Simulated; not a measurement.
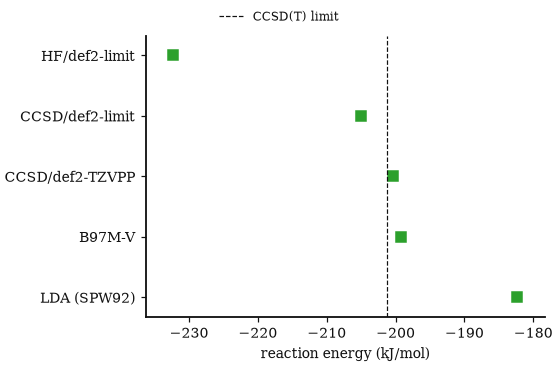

Electronic reaction energy of CH₃F₂In (F[CH](F)[InH2]) + HBr (Br) → InH₂Br ([Br][InH2]) + CH₂F₂ (FCF) (SMILES in brackets) at several levels (functionals in def2-TZVPP unless a basis is named), isolated molecules at PBE0-D4 triple-zeta geometries, minima by their frequencies, no zero-point or thermal terms. The line is frozen-core CCSD(T) at the basis limit (MP2 extrapolated from triple and quadruple zeta, plus CCSD(T) less MP2 in a smaller set). The distance of CCSD/def2-TZVPP to the limit includes basis error. Core potentials past Kr. The limit lies 4.6 kJ/mol from CCSD(T)/def2-TZVPP, so the line itself is uncertain by a part of that.

Which level comes closest to the line (CCSD(T) limit), and which misses most?

Closest CCSD/def2-TZVPP (−200.3 kJ/mol), against −201.2 kJ/mol; farthest HF/def2-limit (−232.3 kJ/mol).

What range do the values span, the line included?

From −232.3 kJ/mol (HF/def2-limit) to −182.4 kJ/mol (LDA (SPW92)).

Note: no scalar relativity up to krypton; outer-core shells are correlated without core-valence functions, which makes the correlated values less sure; spin-orbit coupling is left out, and with In it can shift these values.
